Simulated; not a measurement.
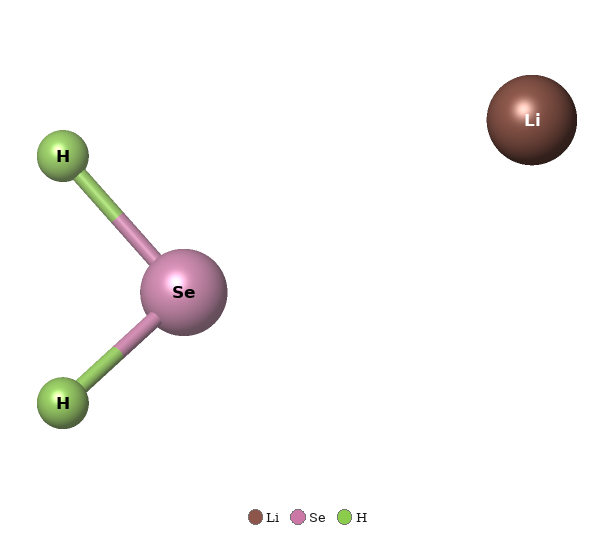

The species has charge +1 and is a spin singlet. Geometry: a pair of rigid molecules at a changed separation. Method: RKS PBE0-D4/def2-TZVPPD.

Question: What is the HOMO energy (Kohn–Sham orbital)?

Answer: −10.12 eV.

Question: Give the LUMO energy (Kohn–Sham orbital) at this level.

Answer: −6.34 eV.

The PBE0-D4/def2-TZVPPD run behind this (4 atoms in its input) took 1.1 s of wall time on 2 threads of Arm Neoverse V2. The host was shared with other jobs. The program was a development build.
